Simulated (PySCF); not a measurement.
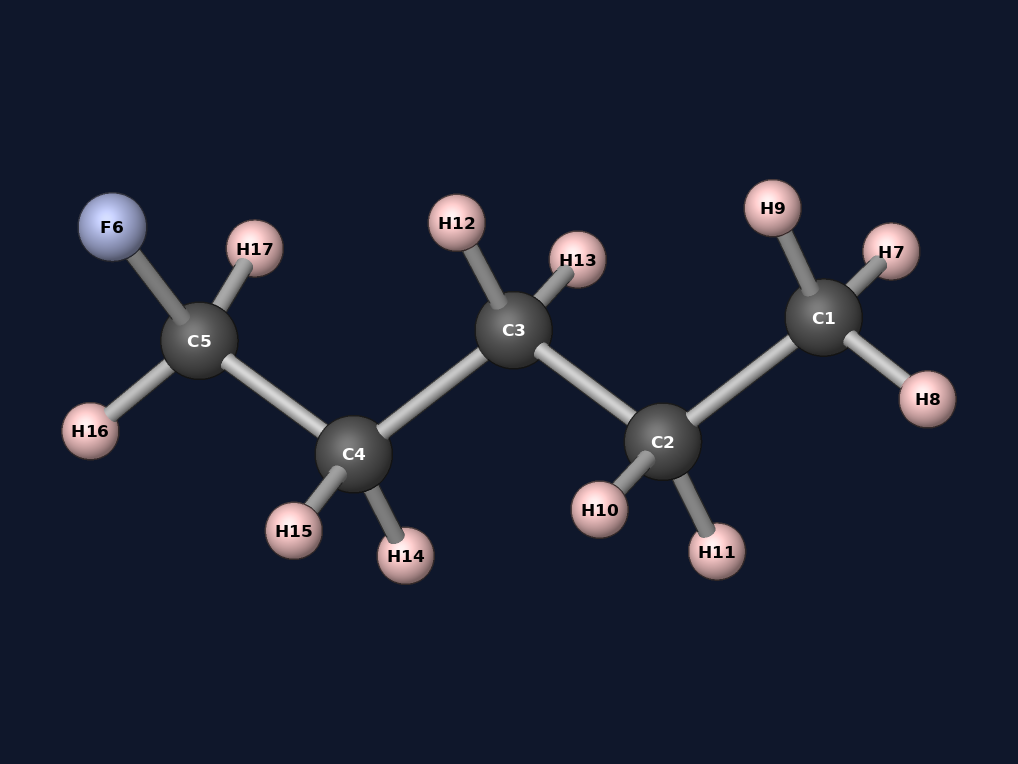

The questions are on isotropic NMR shieldings of the H atoms. Geometry: an end point of a reaction path computed with GFN2-xTB. Method: GIAO PBE0/pcSseg-1 NMR shielding, non-relativistic, gas phase (PySCF 2.14.0).

List the isotropic NMR shieldings of the H atoms.

```json
{"atom": "H7", "σ (ppm)": "30.75"}
{"atom": "H8", "σ (ppm)": "30.43"}
{"atom": "H9", "σ (ppm)": "30.70"}
{"atom": "H10", "σ (ppm)": "30.39"}
{"atom": "H11", "σ (ppm)": "30.41"}
{"atom": "H12", "σ (ppm)": "29.91"}
{"atom": "H13", "σ (ppm)": "30.68"}
{"atom": "H14", "σ (ppm)": "30.46"}
{"atom": "H15", "σ (ppm)": "29.91"}
{"atom": "H16", "σ (ppm)": "26.75"}
{"atom": "H17", "σ (ppm)": "27.14"}
```

Cost: the PBE0/pcSseg-1 NMR shielding run behind this (17 atoms in its input) took 20 s of wall time on one thread of Intel Xeon Platinum 8488C, with a peak memory of 0.73 GiB. The host was shared with other jobs, which can slow a run.
